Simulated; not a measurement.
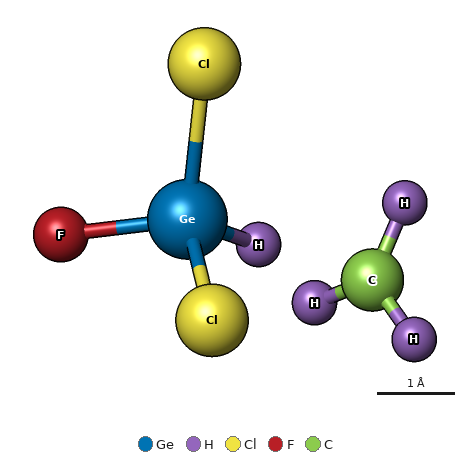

The input geometry (ball-and-stick view, seen at a tilt). Sticks mark near contacts. Bond lengths as drawn: Cl–Ge 2.15 Å, C–H 1.10 Å, F–Ge 1.75 Å and Ge–H 1.55 Å.

Geometry relaxation of CH4Cl2FGe (part 1 of 2)

- system: CH4Cl2FGe, multiplicity 2
- method: UKS PBE/def2-SVP

It belongs to a series of runs on one base structure; here: end point A relaxed.

Input file:
```yaml
crystal:
  periodic: [false, false, false]
  atoms:
    - { symbol: Ge, position_ang: [0.022631, 0.038514, -0.158951] }
    - { symbol: H, position_ang: [-0.013028, -0.022516, 1.390007] }
    - { symbol: Cl, position_ang: [2.039861, 0.010788, -0.91536] }
    - { symbol: Cl, position_ang: [-1.009583, 1.771543, -0.916108] }
    - { symbol: F, position_ang: [-0.78813, -1.366086, -0.809185] }
    - { symbol: C, position_ang: [0.000837, 0.001377, 3.698344] }
    - { symbol: H, position_ang: [-0.590125, -0.91908, 3.818522] }
    - { symbol: H, position_ang: [1.095201, -0.049325, 3.803171] }
    - { symbol: H, position_ang: [-0.500964, 0.975286, 3.803059] }
magnetization:
  spin_polarized: true
  initial_magnetization: 1
basis:
  gaussian: { orbitals: def2-SVP }
hamiltonian:
  xc: pbe
relax:
  f_tol: 0.03
  max_steps: 50
output:
  orbitals: {}
```

Hardware: 4 threads of Arm Neoverse V2, 24 GiB of memory available, shared host.

Launch command:
```bash
dft run input.yaml --threads 4 --pin off --max-ram 5120MiB --backend cpu --events-out ev --progress --plain --runs-dir out
```

Output:
```
The last accepted step is kept in [file] (removed where the run ends without a failure and the disk answers)
Engine: dft, aarch64-unknown-linux-gnu
Functional definition: PBE
  parameter kappa = 0.804
  parameter beta = 0.06672455060314922
  exchange = pbe_x(kappa = kappa, mu = beta*pi^2/3)
  correlation = pbe_c(beta = beta)
1279 factors; their error is unknown
mean field evaluation 1: about -85332.0421 eV, gradient 4.6e1 eV
mean field evaluation 2: about -85263.3677 eV, gradient 1.0e2 eV
mean field evaluation 4: about -85342.4790 eV, gradient 1.0e1 eV
mean field evaluation 8: about -85342.9280 eV, gradient 1.3e-1 eV
mean field evaluation 16: about -85342.8513 eV, gradient 1.9e-4 eV
mean field -85342.85126848 eV, -3136.2919366542 hartree, gradient 5.1e-5 eV, S^2 0.753318; 0 other end points of the search recorded, 0 dependent functions left out
the calculation of the forces begins
reference -85342.85130588 eV, -3136.2919380288 hartree; 43, 42 occupied and 73, 74 virtual orbitals, 1279 factors
relax step   1: F+E_penalty+E_count = -85342.85126848 eV  Δ(F+E_penalty+E_count) = +0.000e0 eV  max|allowed force component| = 1.784e-1 eV/Å  Δτ_max = 0.0000 Å  (31 SCF iters, accepted)
these checks for a lower state are left out or cut short: starts, cluster_reference, orbital_swaps, neighbouring_geometries, increment
1279 factors; their error is unknown
mean field -85342.86049925 eV, -3136.2922758790 hartree, gradient 2.6e-5 eV, S^2 0.753562; 0 other end points of the search recorded, 0 dependent functions left out
the calculation of the forces begins
reference -85342.86053545 eV, -3136.2922772092 hartree; 43, 42 occupied and 73, 74 virtual orbitals, 1279 factors
relax step   2: F+E_penalty+E_count = -85342.86049925 eV  Δ(F+E_penalty+E_count) = -9.231e-3 eV  max|allowed force component| = 2.673e-1 eV/Å  Δτ_max = 0.1667 Å  (31 SCF iters, accepted)
these checks for a lower state are left out or cut short: starts, cluster_reference, orbital_swaps, neighbouring_geometries, increment
1279 factors; their error is unknown
mean field evaluation 32: about -85342.8815 eV, gradient 2.3e-5 eV
mean field -85342.88153864 eV, -3136.2930490623 hartree, gradient 2.3e-5 eV, S^2 0.753569; 0 other end points of the search recorded, 0 dependent functions left out
the calculation of the forces begins
reference -85342.88157478 eV, -3136.2930503902 hartree; 43, 42 occupied and 73, 74 virtual orbitals, 1279 factors
relax step   3: F+E_penalty+E_count = -85342.88153864 eV  Δ(F+E_penalty+E_count) = -2.104e-2 eV  max|allowed force component| = 4.115e-1 eV/Å  Δτ_max = 0.0843 Å  (30 SCF iters, accepted)
these checks for a lower state are left out or cut short: starts, cluster_reference, orbital_swaps, neighbouring_geometries, increment
1279 factors; their error is unknown
mean field -85343.02292716 eV, -3136.2982449946 hartree, gradient 2.3e-5 eV, S^2 0.754082; 0 other end points of the search recorded, 0 dependent functions left out
the calculation of the forces begins
reference -85343.02296304 eV, -3136.2982463129 hartree; 43, 42 occupied and 73, 74 virtual orbitals, 1279 factors
relax step   4: F+E_penalty+E_count = -85343.02292716 eV  Δ(F+E_penalty+E_count) = -1.414e-1 eV  max|allowed force component| = 1.205e0 eV/Å  Δτ_max = 0.1949 Å  (34 SCF iters, accepted)
these checks for a lower state are left out or cut short: starts, cluster_reference, orbital_swaps, neighbouring_geometries, increment
1279 factors; their error is unknown
mean field -85343.53695346 eV, -3136.3171351127 hartree, gradient 2.3e-5 eV, S^2 0.752446; 0 other end points of the search recorded, 0 dependent functions left out
the calculation of the forces begins
reference -85343.53698942 eV, -3136.3171364341 hartree; 43, 42 occupied and 73, 74 virtual orbitals, 1279 factors
relax step   5: F+E_penalty+E_count = -85343.53695346 eV  Δ(F+E_penalty+E_count) = -5.140e-1 eV  max|allowed force component| = 2.549e0 eV/Å  Δτ_max = 0.1947 Å  (36 SCF iters, accepted)
these checks for a lower state are left out or cut short: starts, cluster_reference, orbital_swaps, neighbouring_geometries, increment
1279 factors; their error is unknown
mean field -85343.79271105 eV, -3136.3265340307 hartree, gradient 1.1e-5 eV, S^2 0.751415; 0 other end points of the search recorded, 0 dependent functions left out
the calculation of the forces begins
reference -85343.79274675 eV, -3136.3265353425 hartree; 43, 42 occupied and 73, 74 virtual orbitals, 1279 factors
relax step   6: F+E_penalty+E_count = -85343.79271105 eV  Δ(F+E_penalty+E_count) = -2.558e-1 eV  max|allowed force component| = 4.810e0 eV/Å  Δτ_max = 0.1951 Å  (37 SCF iters, accepted)
these checks for a lower state are left out or cut short: starts, cluster_reference, orbital_swaps, neighbouring_geometries, increment
1279 factors; their error is unknown
mean field evaluation 64: about -85344.0850 eV, gradient 9.2e-6 eV
mean field -85344.08497151 eV, -3136.3372744043 hartree, gradient 9.2e-6 eV, S^2 0.751577; 0 other end points of the search recorded, 0 dependent functions left out
the calculation of the forces begins
reference -85344.08500844 eV, -3136.3372757618 hartree; 43, 42 occupied and 73, 74 virtual orbitals, 1279 factors
relax step   7: F+E_penalty+E_count = -85344.08497151 eV  Δ(F+E_penalty+E_count) = -2.923e-1 eV  max|allowed force component| = 3.327e-1 eV/Å  Δτ_max = 0.1945 Å  (33 SCF iters, accepted)
these checks for a lower state are left out or cut short: starts, cluster_reference, orbital_swaps, neighbouring_geometries, increment
1279 factors; their error is unknown
mean field -85344.14042066 eV, -3136.3393121230 hartree, gradient 1.4e-5 eV, S^2 0.751572; 0 other end points of the search recorded, 0 dependent functions left out
the calculation of the forces begins
reference -85344.14045814 eV, -3136.3393135004 hartree; 43, 42 occupied and 73, 74 virtual orbitals, 1279 factors
relax step   8: F+E_penalty+E_count = -85344.14042066 eV  Δ(F+E_penalty+E_count) = -5.545e-2 eV  max|allowed force component| = 2.621e-1 eV/Å  Δτ_max = 0.1999 Å  (31 SCF iters, accepted)
these checks for a lower state are left out or cut short: starts, cluster_reference, orbital_swaps, neighbouring_geometries, increment
1279 factors; their error is unknown
mean field -85344.14689743 eV, -3136.3395501400 hartree, gradient 1.6e-5 eV, S^2 0.751607; 0 other end points of the search recorded, 0 dependent functions left out
the calculation of the forces begins
reference -85344.14693536 eV, -3136.3395515339 hartree; 43, 42 occupied and 73, 74 virtual orbitals, 1279 factors
relax step   9: F+E_penalty+E_count = -85344.14689743 eV  Δ(F+E_penalty+E_count) = -6.477e-3 eV  max|allowed force component| = 4.430e-1 eV/Å  Δτ_max = 0.0757 Å  (32 SCF iters, accepted)
these checks for a lower state are left out or cut short: starts, cluster_reference, orbital_swaps, neighbouring_geometries, increment
1279 factors; their error is unknown
mean field -85344.15281848 eV, -3136.3397677348 hartree, gradient 9.9e-6 eV, S^2 0.751621; 0 other end points of the search recorded, 0 dependent functions left out
the calculation of the forces begins
reference -85344.15285686 eV, -3136.3397691452 hartree; 43, 42 occupied and 73, 74 virtual orbitals, 1279 factors
relax step  10: F+E_penalty+E_count = -85344.15281848 eV  Δ(F+E_penalty+E_count) = -5.921e-3 eV  max|allowed force component| = 1.366e-1 eV/Å  Δτ_max = 0.0965 Å  (33 SCF iters, accepted)
these checks for a lower state are left out or cut short: starts, cluster_reference, orbital_swaps, neighbouring_geometries, increment
1279 factors; their error is unknown
mean field -85344.15387071 eV, -3136.3398064033 hartree, gradient 4.8e-6 eV, S^2 0.751624; 0 other end points of the search recorded, 0 dependent functions left out
the calculation of the forces begins
reference -85344.15390922 eV, -3136.3398078185 hartree; 43, 42 occupied and 73, 74 virtual orbitals, 1279 factors
relax step  11: F+E_penalty+E_count = -85344.15387071 eV  Δ(F+E_penalty+E_count) = -1.052e-3 eV  max|allowed force component| = 4.379e-2 eV/Å  Δτ_max = 0.0362 Å  (33 SCF iters, accepted)
these checks for a lower state are left out or cut short: starts, cluster_reference, orbital_swaps, neighbouring_geometries, increment
1279 factors; their error is unknown
mean field evaluation 96: about -85344.1544 eV, gradient 2.7e-5 eV
mean field -85344.15437824 eV, -3136.3398250547 hartree, gradient 5.5e-6 eV, S^2 0.751623; 0 other end points of the search recorded, 0 dependent functions left out
the calculation of the forces begins
reference -85344.15441683 eV, -3136.3398264731 hartree; 43, 42 occupied and 73, 74 virtual orbitals, 1279 factors
relax step  12: F+E_penalty+E_count = -85344.15437824 eV  Δ(F+E_penalty+E_count) = -5.075e-4 eV  max|allowed force component| = 2.807e-2 eV/Å  Δτ_max = 0.0439 Å  (32 SCF iters, accepted)
```

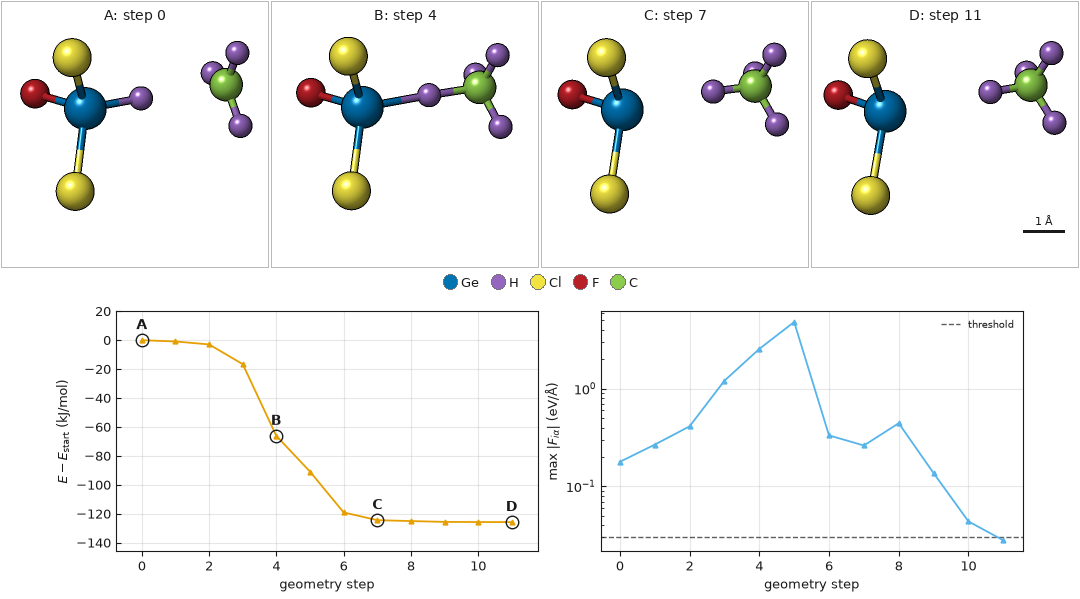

Frames of the relaxation (ball-and-stick view, seen at a tilt) above the curves, on which the letters mark them (the first geometry is step 0 here and step 1 in the log).

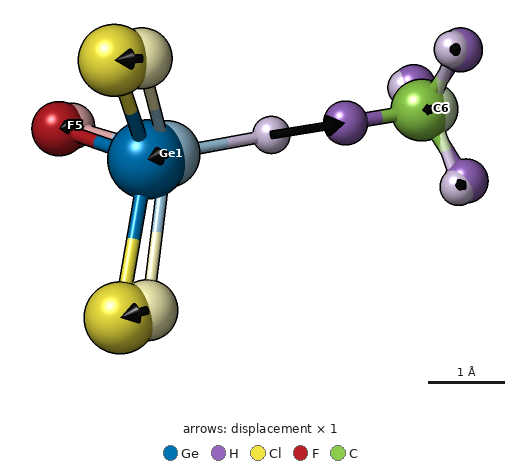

Start (faint) and end (solid) with the displacements as black arrows, at true length (ball-and-stick view, seen at a tilt). The two geometries are laid on each other by the best rigid fit. The atom that moves furthest after the best rigid fit is H2 (1.07 Å). Largest moves by element: H 1.07 Å, Cl 0.40 Å, Ge 0.32 Å, F 0.19 Å, C 0.13 Å. Among the contacts that change: Ge1–H2 1.551 → 2.933 Å, H2–C6 2.309 → 1.110 Å, Ge1–Cl3 2.155 → 2.191 Å, Ge1–F5 1.747 → 1.762 Å. New bonds form: H2–C6 (2.31 → 1.11 Å). Bonds break: Ge1–H2 (1.55 → 2.93 Å). Among the angles that change: H7–C6–H8 119.0° → 109.9°. The energy falls by 125.7 kJ/mol in 11 geometry steps. The largest force component goes from 0.18 to 0.028 eV/Å. (Atoms are counted from 1 in the order of the input.)

```
1279 factors; their error is unknown
mean field -85344.15437824 eV, -3136.3398250547 hartree, gradient 5.5e-6 eV, S^2 0.751623; 1 other end points of the search recorded, 0 dependent functions left out
the calculation of the forces begins
reference -85344.15441683 eV, -3136.3398264731 hartree; 43, 42 occupied and 73, 74 virtual orbitals, 1279 factors
Total energy: -85344.15441683 eV, -3136.3398264731 hartree
Atom 0 at     0.064476     0.110955    -0.471289 Å, force     0.001170     0.002015    -0.007260 eV/Å
Atom 1 at    -0.008666    -0.015291     2.458455 Å, force     0.006170     0.010159     0.008212 eV/Å
Atom 2 at     2.084754     0.010324    -1.313393 Å, force    -0.010153     0.000805     0.003740 eV/Å
Atom 3 at    -1.032059     1.810432    -1.314011 Å, force     0.005777    -0.008396     0.003748 eV/Å
Atom 4 at    -0.775160    -1.343027    -1.004737 Å, force     0.002397     0.004161     0.000470 eV/Å
Atom 5 at    -0.016977    -0.029473     3.567889 Å, force    -0.013144    -0.017848    -0.003436 eV/Å
Atom 6 at    -0.584466    -0.914687     3.912589 Å, force     0.017447     0.028070     0.001145 eV/Å
Atom 7 at     1.023678    -0.082781     3.938416 Å, force    -0.009488    -0.005445    -0.002929 eV/Å
Atom 8 at    -0.498880     0.894049     3.939579 Å, force    -0.000176    -0.013520    -0.003690 eV/Å
Dipole moment:     0.059674     0.103396     0.324205 e Å
```

Timing: the PBE/def2-SVP relaxation behind this (9 atoms in its input) took 26 s of wall time on 4 threads of Arm Neoverse V2. The machine was shared, and the program was a development build.
